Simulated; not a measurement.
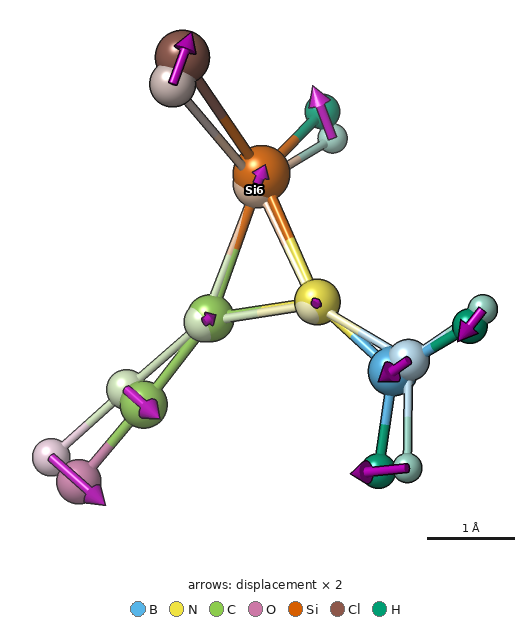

A relaxation of C2H3BClNOSi. The starting structure is drawn faded, the final one solid; purple arrows show the displacements, magnified 2 times. The two geometries are superimposed by the best rigid fit.

The picture is a ball-and-stick view, seen at a tilt.

The run was meant to prepare an end point of a later path (torsion) calculation, from a guessed geometry; whether the relaxed structure still is that end point isn't judged here.

Computed with RKS r2SCAN/STO-3G.

Input
```yaml
crystal:
  periodic: [false, false, false]
  atoms:
    - { symbol: B, position_ang: [-1.203, -0.3293, 1.5685] }
    - { symbol: "N", position_ang: [-0.28, 0.0341, 0.4379] }
    - { symbol: C, position_ang: [0.45777, 1.15473, -0.31401] }
    - { symbol: C, position_ang: [0.70245, 2.44054, -0.54013] }
    - { symbol: O, position_ang: [0.99204, 3.64304, -0.58814] }
    - { symbol: Si, position_ang: [0.63177, -0.4444, -0.92843] }
    - { symbol: Cl, position_ang: [2.40768, -1.34116, -0.36822] }
    - { symbol: H, position_ang: [-1.5548, -1.3828, 1.7317] }
    - { symbol: H, position_ang: [-1.6649, 0.5987, 2.2846] }
    - { symbol: H, position_ang: [-0.2458, -0.9172, -2.02286] }
basis:
  gaussian: { orbitals: STO-3G }
hamiltonian:
  xc: r2scan
relax:
  f_tol: 0.015
  max_steps: 40
```

Command:
```bash
dft run input.yaml --threads 1 --pin off --max-ram 2048MiB --backend cpu --events-out ev --progress --plain --runs-dir out
```

> What happened in the run?

The energy falls by 1.093 eV in 12 accepted moves (16 points after the start). Largest force component: 5.4 eV/Å at the start, 0.011 eV/Å at the end. The line search rejected the trial steps at points 3, 10, 13, 15 of the run, counted from 0. The largest move after the best rigid fit is that of O5, 0.48 Å. Largest moves by element: O 0.48 Å, H 0.41 Å, Cl 0.34 Å, C 0.33 Å, B 0.26 Å, Si 0.13 Å. Near-neighbour distances that change, for instance: B1–N2 1.504 → 1.388 Å, B1–H9 1.260 → 1.172 Å, C3–Si6 1.722 → 1.786 Å, B1–H8 1.123 → 1.172 Å. Bond angles that change, for instance: Cl7–Si6–H10 124.8° → 109.8°, N2–C3–C4 151.3° → 136.8°, C4–C3–Si6 145.0° → 159.4°. Cost: 69 s on 1 thread of Intel(R) Xeon(R) Platinum 8488C (Sapphire Rapids), with other jobs on the host, peak memory 0.25 GiB.

Limits of the set-up: STO-3G is a minimal basis, so the numbers are rough.
